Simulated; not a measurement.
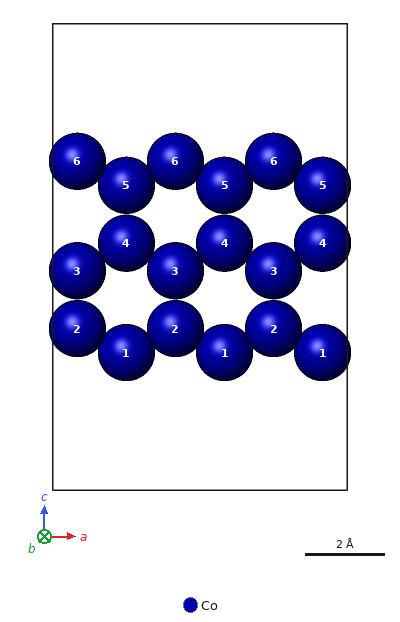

The structure (spheres-only view of the 3 × 1 repeat of the cell, with the vacuum cut short, along the b axis; atoms are numbered from 1 in the order of the input).

# Single-point calculation of Co

The run: single-point calculation of Co (slab, 6 atoms in the cell). Method and program: DFT, PBE, all-electron PAW with datasets made for the crystal, scalar-relativistic, spin-polarised.

It belongs to a series of runs on one base structure; here: crystal datasets. Figures and captions count atoms from 1; the log counts them from 0 in places.

### Output
```
hamiltonian.pseudopotentials.datasets: crystal makes datasets for this crystal and solves the spheres of its atoms anew in each pass: cutoff 340.0 eV, the density's 1360.0 eV; recipe f61ad30ca972.33, for an error of 0.50 meV an atom under PBE, 3.0 meV for the cell; an energy difference from a run of another recipe may be off by several times the error for the cell, under r2SCAN by more, where some 0.1 meV an atom stays at smaller errors; Co in spheres of 1.212 Å, 17 of its electrons in bands
Engine: dft, aarch64-unknown-linux-gnu
Pseudopotentials: kind: all_electron
Pseudopotential: Co, paw, valence charge 17, recommended cutoff 340 eV (normal), crystal/all_electron/pbe/scalar/gaussian/Co, Koelling and Harmon's equation, gaussian nucleus
Functional definition: PBE
  parameter kappa = 0.804
  parameter beta = 0.06672455060314922
  exchange = pbe_x(kappa = kappa, mu = beta*pi^2/3)
  correlation = pbe_c(beta = beta)
a search for the magnetic state begins, with frozen cores and fixed partial waves. It gives no result and prints no iterations
the search for the magnetic state of this step took 12 SCF iterations with frozen cores. It stayed in its first state, in which the spheres begin
Crystal: 6 atoms, lattice volume = 211.729 Å³
Basis set: ecut = 340 eV, 3009 PW (Γ), exchange–correlation on 30×50×256 points (8 copies of the dense FFT grid, shifted against one another)
Bands: 68, of which v1, the nominal top of the filled ones, is band 51 counted from 1 (50 counted from 0)
Symmetry: 4 space group operations
k-points: 40 of 135
Non-local potential: Co, projectors of the file, l = 0: 2, l = 1: 2, l = 2: 2
PAW form: soft (Blöchl's): semilocal exchange-correlation on the pseudo side does not see the compensation charge
PAW one-centre angular grid: Co, 590 points (default); XC on its mesh's 1889 points in the sphere
Initial density: read from a saved state, or passed on in memory by an earlier SCF of this step, an earlier step, the calling program or the single point that the run made first
Starting moments: Σ|m| = 10.2 μB on 6 of 6 sites; this step starts from the density that it was given
Initial wavefunctions: pseudopotential atomic-orbital guess
Functional: x = pbe(κ = 0.804, μ = 0.2195149727645171), c = pbe(β = 0.06672455060314922)
iter 1 solved again at ethr=6.72e-5 eV; its pass at ethr=1.00e-1 eV (dr2=6.85e-2 eV) is discarded
SCF iter   1: F=—  HF=-227502.891007 eV  |F-HF|=—  |Δ(HF+E_count)|=         —  Δρ=8.64e-3 (↑8.64e-3 ↓3.71e-3)  dr2=8.12e-2  dr2_m=1.32e-2  M=10.264 μB ∫|m|=11.219 μB  β_m=1.20  ethr=6.72e-5  p=0.000 e·Å  D=7.15e-8 V/Å  ΔV_dip=-0.00 eV  dr2_dipole=8.96e-10  V_vac-E_F(+/−)=4.78/4.78 eV  ⟨swp⟩=6.6  Hψ=33685  notcnv=0
efield: sawtooth ramp at fractional position 0.9500 (placed from the atoms, in the widest stretch of the axis that holds none; the zero of the levels goes with the place), width 0.1000; the density the first Hamiltonian is built on has a dipole p = 0.000 e·Å; the dipole correction subtracts the counter field D = 7.15e-8 V/Å, which shifts the + side's vacuum level by -0.00 eV against the − side's; the planar-averaged density in the ramp window peaks in size at 6.6e-6 e/Å³
preconditioner: auto → LDOS  [metal: Δε(μ)=0.006 eV  Ē_g=6.664 eV  σ=0.100 eV  W_gap=0.01  n_scr=42 (ndim 8)  ℏωp=18.8 eV  f_vac=0.630  D(μ)=6.30/eV (n_scr^D=36)]
spin=Collinear: LDOS preconditioning applied to the charge; magnetization (m = ρ↑ − ρ↓) channel mixes plain (no charge-response kernel on spin).
SCF iter   2: F=—  HF=-227502.766641 eV  |F-HF|=—  |Δ(HF+E_count)|=   1.24e-1  Δρ=1.03e-2 (↑7.84e-3 ↓1.03e-2)  dr2=4.30e-1  dr2_m=3.96e-3  M=10.363 μB ∫|m|=11.326 μB  β_m=0.34  ethr=6.72e-5  p=-0.000 e·Å  D=-9.14e-8 V/Å  ΔV_dip=0.00 eV  dr2_dipole=1.88e-10  V_vac-E_F(+/−)=4.50/4.50 eV  ⟨swp⟩=3.6  Hψ=15221  notcnv=0  defer=6
density mixer auto → msr1: a metal under ldos (density of states about μ 2.81 of a free-electron gas's, 42 screened modes)
SCF iter   3: F=—  HF=-227502.724485 eV  |F-HF|=—  |Δ(HF+E_count)|=   4.22e-2  Δρ=6.62e-3 (↑5.15e-3 ↓6.62e-3)  dr2=2.41e-1  dr2_m=2.13e-3  M=10.343 μB ∫|m|=11.312 μB  β_m=0.60  ethr=6.72e-5  p=-0.000 e·Å  D=-1.26e-8 V/Å  ΔV_dip=0.00 eV  dr2_dipole=9.62e-11  V_vac-E_F(+/−)=4.49/4.49 eV  ⟨swp⟩=2.0  Hψ=11311  notcnv=0  defer=3
SCF iter   4: F=—  HF=-227502.703518 eV  |F-HF|=—  |Δ(HF+E_count)|=   2.10e-2  Δρ=2.20e-3 (↑2.09e-3 ↓2.20e-3)  dr2=6.93e-2  dr2_m=3.54e-4  M=10.307 μB ∫|m|=11.284 μB  β_m=0.57  ethr=6.72e-5  p=0.000 e·Å  D=4.82e-9 V/Å  ΔV_dip=-0.00 eV  dr2_dipole=1.51e-11  V_vac-E_F(+/−)=4.57/4.57 eV  ⟨swp⟩=3.2  Hψ=10408  notcnv=0  defer=10
SCF iter   5: F=—  HF=-227502.698897 eV  |F-HF|=—  |Δ(HF+E_count)|=   4.62e-3  Δρ=2.65e-3 (↑7.90e-4 ↓2.65e-3)  dr2=1.52e-2  dr2_m=4.96e-3  M=10.283 μB ∫|m|=11.263 μB  β_m=0.57  ethr=6.72e-5  p=0.000 e·Å  D=9.21e-8 V/Å  ΔV_dip=-0.00 eV  dr2_dipole=1.24e-11  V_vac-E_F(+/−)=4.69/4.69 eV  ⟨swp⟩=3.6  Hψ=10580  notcnv=0  defer=14
iter 6 solved again at ethr=9.30e-7 eV; its pass at ethr=1.49e-5 eV (dr2=9.49e-4 eV) is discarded
SCF iter   6: F=—  HF=-227502.703765 eV  |F-HF|=—  |Δ(HF+E_count)|=   4.87e-3  Δρ=6.88e-4 (↑6.88e-4 ↓4.48e-4)  dr2=9.24e-4  dr2_m=5.50e-4  M=10.283 μB ∫|m|=11.260 μB  β_m=0.57  ethr=9.30e-7  p=0.000 e·Å  D=3.00e-8 V/Å  ΔV_dip=-0.00 eV  dr2_dipole=1.30e-11  V_vac-E_F(+/−)=4.69/4.69 eV  ⟨swp⟩=2.0  Hψ=21148  notcnv=0  defer=1
SCF iter   7: F=—  HF=-227502.704181 eV  |F-HF|=—  |Δ(HF+E_count)|=   4.16e-4  Δρ=5.37e-4 (↑3.59e-4 ↓5.37e-4)  dr2=4.44e-4  dr2_m=3.31e-4  M=10.283 μB ∫|m|=11.260 μB  β_m=0.79  ethr=9.06e-7  p=0.000 e·Å  D=1.69e-8 V/Å  ΔV_dip=-0.00 eV  dr2_dipole=1.34e-12  V_vac-E_F(+/−)=4.70/4.70 eV  ⟨swp⟩=2.0  Hψ=9835  notcnv=0  defer=1
SCF iter   8: F=—  HF=-227502.704364 eV  |F-HF|=—  |Δ(HF+E_count)|=   1.83e-4  Δρ=6.43e-4 (↑1.25e-4 ↓6.43e-4)  dr2=1.53e-3  dr2_m=1.74e-4  M=10.282 μB ∫|m|=11.259 μB  β_m=0.59  ethr=4.35e-7  p=-0.000 e·Å  D=-3.45e-8 V/Å  ΔV_dip=0.00 eV  dr2_dipole=1.61e-11  V_vac-E_F(+/−)=4.71/4.71 eV  ⟨swp⟩=3.0  Hψ=10107  notcnv=0  defer=2
SCF iter   9: F=—  HF=-227502.704304 eV  |F-HF|=—  |Δ(HF+E_count)|=   5.98e-5  Δρ=1.79e-4 (↑7.29e-5 ↓1.79e-4)  dr2=1.36e-4  dr2_m=1.33e-5  M=10.280 μB ∫|m|=11.257 μB  β_m=0.60  ethr=4.35e-7  p=0.000 e·Å  D=1.08e-8 V/Å  ΔV_dip=-0.00 eV  dr2_dipole=1.92e-11  V_vac-E_F(+/−)=4.72/4.72 eV  ⟨swp⟩=2.3  Hψ=9944  notcnv=0  defer=4
SCF iter  10: F=—  HF=-227502.704301 eV  |F-HF|=—  |Δ(HF+E_count)|=   3.38e-6  Δρ=1.68e-4 (↑4.67e-5 ↓1.68e-4)  dr2=1.22e-4  dr2_m=1.36e-5  M=10.280 μB ∫|m|=11.256 μB  β_m=0.80  ethr=1.34e-7  p=-0.000 e·Å  D=-4.57e-9 V/Å  ΔV_dip=0.00 eV  dr2_dipole=1.56e-13  V_vac-E_F(+/−)=4.72/4.72 eV  ⟨swp⟩=2.1  Hψ=9839  notcnv=0
SCF iter  11: F=—  HF=-227502.704303 eV  |F-HF|=—  |Δ(HF+E_count)|=   2.17e-6  Δρ=1.11e-4 (↑2.45e-5 ↓1.11e-4)  dr2=4.37e-5  dr2_m=5.55e-6  M=10.280 μB ∫|m|=11.255 μB  β_m=0.90  ethr=1.19e-7  p=0.000 e·Å  D=8.32e-9 V/Å  ΔV_dip=-0.00 eV  dr2_dipole=2.76e-11  V_vac-E_F(+/−)=4.72/4.72 eV  ⟨swp⟩=2.0  Hψ=9830  notcnv=0
SCF iter  12: F=—  HF=-227502.704303 eV  |F-HF|=—  |Δ(HF+E_count)|=   2.36e-9  Δρ=6.42e-5 (↑1.53e-5 ↓6.42e-5)  dr2=1.71e-5  dr2_m=1.32e-6  M=10.279 μB ∫|m|=11.255 μB  β_m=0.64  ethr=4.29e-8  p=-0.000 e·Å  D=-1.75e-8 V/Å  ΔV_dip=0.00 eV  dr2_dipole=1.75e-15  V_vac-E_F(+/−)=4.73/4.73 eV  ⟨swp⟩=2.0  Hψ=9822  notcnv=0
SCF iter  13: F=—  HF=-227502.704301 eV  |F-HF|=—  |Δ(HF+E_count)|=   1.34e-6  Δρ=1.02e-5 (↑3.54e-6 ↓1.02e-5)  dr2=5.00e-7  dr2_m=3.09e-8  M=10.279 μB ∫|m|=11.255 μB  β_m=0.66  ethr=1.67e-8  p=-0.000 e·Å  D=-2.82e-9 V/Å  ΔV_dip=0.00 eV  dr2_dipole=7.48e-12  V_vac-E_F(+/−)=4.73/4.73 eV  ⟨swp⟩=2.0  Hψ=9828  notcnv=0
SCF iter  14: F=—  HF=-227502.704301 eV  |F-HF|=—  |Δ(HF+E_count)|=   8.38e-9  Δρ=5.44e-6 (↑1.23e-6 ↓5.44e-6)  dr2=1.29e-7  dr2_m=1.15e-8  M=10.279 μB ∫|m|=11.255 μB  β_m=0.83  ethr=4.90e-10  p=-0.000 e·Å  D=-3.68e-8 V/Å  ΔV_dip=0.00 eV  dr2_dipole=1.55e-11  V_vac-E_F(+/−)=4.73/4.73 eV  ⟨swp⟩=2.8  Hψ=9977  notcnv=0
SCF iter  15: F=-227502.704301 eV  HF=-227502.704301 eV  |F-HF|=5.33e-8  |Δ(HF+E_count)|=  4.66e-10  Δρ=3.62e-6 (↑6.00e-7 ↓3.62e-6)  dr2=5.32e-8  dr2_m=5.44e-9  M=10.279 μB ∫|m|=11.255 μB  ethr=1.27e-10  p=0.000 e·Å  D=6.34e-8 V/Å  ΔV_dip=-0.00 eV  dr2_dipole=2.06e-10  V_vac-E_F(+/−)=4.73/4.73 eV  ⟨swp⟩=2.0  Hψ=9835  notcnv=0
SCF 1 converged in 15 iterations: F = -227502.704318 eV  dr2 = 5.32e-8
  Residual-converged pass: ⟨swp⟩=3.1  Hψ=13630  notcnv=0  max |occ|·‖R‖ = 6.6e-6 eV (tolerance 6.7e-6 eV)  dr2=5.42e-8  dr2_m=2.39e-8  dr2_onsite=9.32e-8  max |Δocc| = 2.1e-6
  greatest PAW one-centre occupation: 1.013 electrons in one spin orbital (limit 2), on the Co atom at site 1 (counted from 0), in its partial waves of l = 1
```

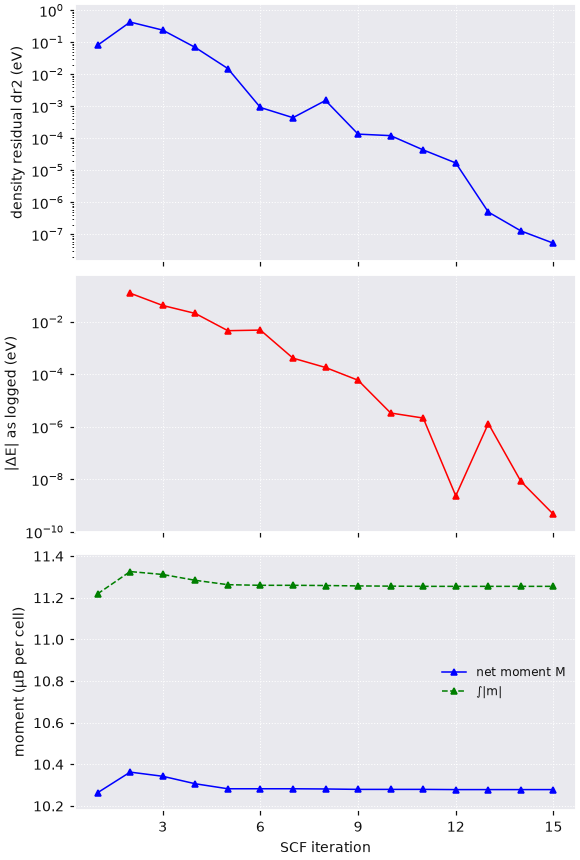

Convergence of the self-consistent field: density residual dr2, size of the energy change and magnetic moment against the SCF iteration. The residual falls unevenly and jumps up by a factor of two or more 2 times on the way down. The net moment stays at 10.3 μB per cell.

```
SCF converged after 15 iterations
Magnetization: 10.2794 μB (56.1397 up, 45.8603 down)
Absolute magnetization: 11.2551 μB (∫|ρ↑−ρ↓|)
Spin contamination: -0.3302 ħ² per cell (⟨S²⟩ above its minimum at these occupations)
Per-site moments (μB) at R_I (Å): [(1.8484447780747406, 1.0007504867617114), (1.731930986219741, 1.0104081824388247), (1.7386748716648603, 1.0007504867617114), (1.7386761215317355, 1.00075083742134), (1.7319347313027407, 1.0104082068534752), (1.8484485833168711, 1.00075083742134)]
Free energy (F): -227502.704318 eV
Harris-Foulkes:  -227502.704318 eV  (|F-HF|=5.33e-8)
Internal energy: -227502.494269 eV  (E = F + TS)
E sigma→0 (E₀):  -227502.599294 eV
Entropy (-TS):   -0.210049 eV (-35.008 meV/atom)
Past the cutoff: the bands carry plane waves up to 1.75 times it, of which those up to 1.5 times it add -0.000497 eV an atom, each by itself; the spheres take 0.000244 eV an atom off the energy for waves past 1.75 times it
By the cutoff:   a pressure is off by up to 0.005 GPa (1.2 times the spheres' own share and the shells' term, over an atom's volume, and 0.004 GPa: a bound that held against runs at twice the plane waves)
Past the cutoffs: a stress includes -0.0005 GPa for waves and charges beyond them, in addition to the slope of what the spheres take
In the spheres:  the bands' charges fall short by 5.0e-7 e at most (sound up to 1e-3)
Fermi energy:    2.704998 eV
Dipole field:    D = 0.000019 V/Å  (p = 0.000022 e·Å, saw-weighted, corrected)
Work function:   Φ+ = 4.7253 eV   Φ− = 4.7257 eV
Levels:          The Fermi level and band energies are counted from a zero that moves with the ramp; work functions are not
--- Per-component energies (eV) ---
  E_band       = -3091.971645
  E_kinetic    = 868.051015
  E_local      = -172456.595128  (includes V_loc(G=0)·N_el)
  E_nonlocal   = -3295.733156
  E_hartree    = 85634.552674
  E_xc         = -267.477511
  E_vxc        = -348.666207  (∫ρ·V_xc dr)
  E_paw        = -233455.990694  (= ΣΔE_a)
  E_vpaw       = -28405.908955  (= ΣTr[D̂ρ^β])
  E_efield     = 0.000000  (sawtooth field / dipole correction)
  E_vefield    = 0.000000  (∫n·V_field dr)
  E_ewald      = 66192.949241
  E_smearing   = -0.210049  (= −TS)
  E_closure    = 29277.749290  (closes the sum)
  Σ components = -227502.704318   (vs F -227502.704318, Δ=0.00e0)
  The terms above E_closure are by the made datasets' own strengths, without shells solved beside the bands.
--- Forces (eV/Å), atoms counted from 1 ---
  atom   1  Co     0.00000000    -0.00000000     0.00308906
  atom   2  Co     0.00000000    -0.00000000     0.00312146
  atom   3  Co    -0.00000000     0.00000000     0.00369853
  atom   4  Co     0.00000000    -0.00000000    -0.00375173
  atom   5  Co     0.00000000    -0.00000000    -0.00315909
  atom   6  Co    -0.00000000     0.00000000    -0.00311653
  max |Σ_I F_I| component: 1.18e-4 eV/Å
--- Stress (GPa, compression-positive) ---
       -1.777919       0.000000       0.000000
        0.000000      -1.724043      -0.000000
        0.000000      -0.000000      -0.022327
  P = ⅓ Tr σ = -1.1748 GPa (-11.748 kbar)
--- Band table (eV; the first three rows and the last of 80) ---
  k-point 0 ↑: bands = ["-93.4930", "-93.4532", "-93.3727", "-93.3719", "-93.3056", "-93.3049", "-56.8605", "-56.8351", "-56.8193", "-56.7534", "-56.7280", "-56.6929", "-56.6926", "-56.6756", "-56.6272", "-56.6139", "-56.5850", "-56.5553", "-56.4834", "-56.4820", "-56.4713", "-56.4679", "-56.3860", "-56.3844", "-5.7450", "-3.8971", "-2.4893", "-2.2059", "-1.9805", "-1.7034", "-1.5341", "-0.7706", "-0.3666", "-0.2880", "-0.0673", "0.0333", "0.1529", "0.2011", "0.2595", "0.2836", "0.3203", "0.4860", "0.4892", "0.4916", "0.5373", "0.5628", "0.7737", "0.8620", "0.9622", "1.1017", "1.2853", "1.4828", "1.7957", "1.8047", "1.8825", "2.1282", "2.1295", "3.1334", "3.6430", "6.4198", "6.6134"]
  k-point 1 ↑: bands = ["-93.4917", "-93.4543", "-93.3720", "-93.3712", "-93.3064", "-93.3058", "-56.8555", "-56.8358", "-56.8235", "-56.7439", "-56.7224", "-56.6906", "-56.6890", "-56.6808", "-56.6292", "-56.6187", "-56.5798", "-56.5574", "-56.4893", "-56.4886", "-56.4695", "-56.4662", "-56.3878", "-56.3862", "-5.6244", "-3.7981", "-2.4965", "-2.2151", "-1.9557", "-1.6974", "-1.4178", "-0.8159", "-0.4298", "-0.2904", "-0.0895", "-0.0197", "0.0350", "0.1569", "0.1582", "0.2534", "0.2665", "0.3938", "0.4114", "0.4985", "0.6287", "0.8244", "0.8328", "0.9865", "1.1041", "1.1765", "1.2703", "1.5285", "1.7679", "1.7989", "1.8668", "2.0814", "2.0922", "3.0830", "3.1871", "5.5928", "6.6767"]
  k-point 2 ↑: bands = ["-93.4881", "-93.4575", "-93.3700", "-93.3693", "-93.3085", "-93.3080", "-56.8516", "-56.8319", "-56.8247", "-56.7210", "-56.7106", "-56.6956", "-56.6849", "-56.6762", "-56.6348", "-56.6264", "-56.5721", "-56.5633", "-56.5092", "-56.5031", "-56.4646", "-56.4615", "-56.3928", "-56.3911", "-5.2702", "-3.5152", "-2.4893", "-2.2995", "-1.8927", "-1.6763", "-1.1649", "-0.9582", "-0.5948", "-0.3010", "-0.2512", "-0.2056", "0.0138", "0.0736", "0.1480", "0.2189", "0.2656", "0.3297", "0.3314", "0.5385", "0.8114", "0.9023", "1.0021", "1.1211", "1.1529", "1.2312", "1.5587", "1.6538", "1.7484", "1.7789", "1.8272", "1.9803", "1.9956", "2.0636", "3.3665", "4.2316", "6.5551"]
  k-point 39 ↓: bands = ["-91.3255", "-91.3247", "-91.1886", "-91.1886", "-91.1254", "-91.1254", "-54.8147", "-54.8131", "-54.7207", "-54.7204", "-54.6469", "-54.6449", "-54.6107", "-54.6054", "-54.5609", "-54.5581", "-54.4726", "-54.4725", "-54.4451", "-54.4444", "-54.4358", "-54.4356", "-54.4118", "-54.4114", "-1.2877", "-1.2040", "-0.9179", "-0.9091", "-0.3596", "-0.3465", "0.3334", "0.3577", "0.4423", "0.4701", "0.8937", "0.8999", "1.4826", "1.5272", "1.9843", "2.0158", "2.3563", "2.5077", "2.6022", "2.6399", "2.9853", "3.0161", "3.2621", "3.3588", "3.5551", "3.5762", "3.8957", "3.9108", "3.9948", "4.0018", "4.5813", "4.8726", "5.0608", "5.5867", "5.9866", "6.3173", "10.1703"]
```

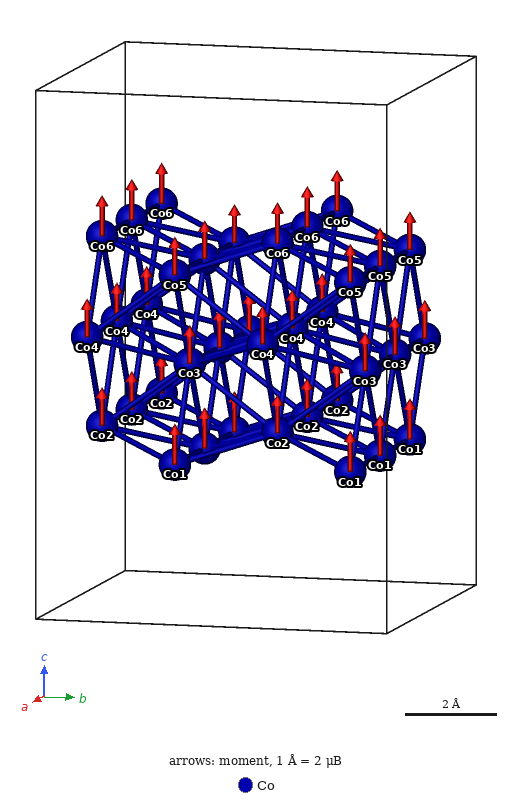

Magnetic moments of the sites as red arrows (ball-and-stick view of the 3 × 2 repeat of the cell, with the vacuum cut short, seen slightly off an axis; atoms are numbered from 1 in the order of the input); small moments hardly show. The run is collinear, so the axis drawn is arbitrary. Site moments: Co1, Co6 (1.85 μB); Co3, Co4 (1.74 μB); Co2, Co5 (1.73 μB). They are counted near the atoms and needn't add up to the moment of the cell.

The run was set up as follows.

### Input
```yaml
crystal:
  lattice:
    - [2.4930397979, 0.0, 0.0]
    - [0.0, 4.0369295266, 0.0]
    - [0.0, 0.0, 21.0378]
  atoms:
    - { symbol: Co, position: [0.75, 0.75, 0.3844541979], spin: 1.7 }
    - { symbol: Co, position: [0.25, 0.25, 0.413442334], spin: 1.7 }
    - { symbol: Co, position: [0.25, 0.75, 0.4833874064], spin: 1.7 }
    - { symbol: Co, position: [0.75, 0.25, 0.516612566], spin: 1.7 }
    - { symbol: Co, position: [0.75, 0.75, 0.5865576742], spin: 1.7 }
    - { symbol: Co, position: [0.25, 0.25, 0.6155458216], spin: 1.7 }
magnetization:
  spin_polarized: true
kpoints:
  mp_grid: { grid: [15, 9, 1] }
scf:
  occupations: { method: fermi_dirac, width: 0.1 }
hamiltonian:
  xc: pbe
  pseudopotentials: { kind: all_electron, datasets: crystal }
output:
  forces: true
  stress: true
  eigenvalues: true
efield:
  axis: 3
  amplitude: 0
  dipole_correction: true
```

Run as:
```bash
dft run input.yaml --threads 3 --pin off --max-ram 9216MiB --backend cpu --events-out ev --progress --plain --runs-dir out
```

### Summary

```tsv
quantity	value
outcome	converged
electrons in bands (core shells apart)	102
free energy	−227502.7043 eV
Fermi energy	2.705 eV
net moment of the cell	10.28 μB
integrated absolute moment	11.26 μB
largest force (length of the vector)	0.004 eV/Å
hardware	3 threads of Arm Neoverse V1, 24 GiB of memory available, shared host
wall time	5.7 min (CPU time 16 min)
peak memory	4.5 GiB
```
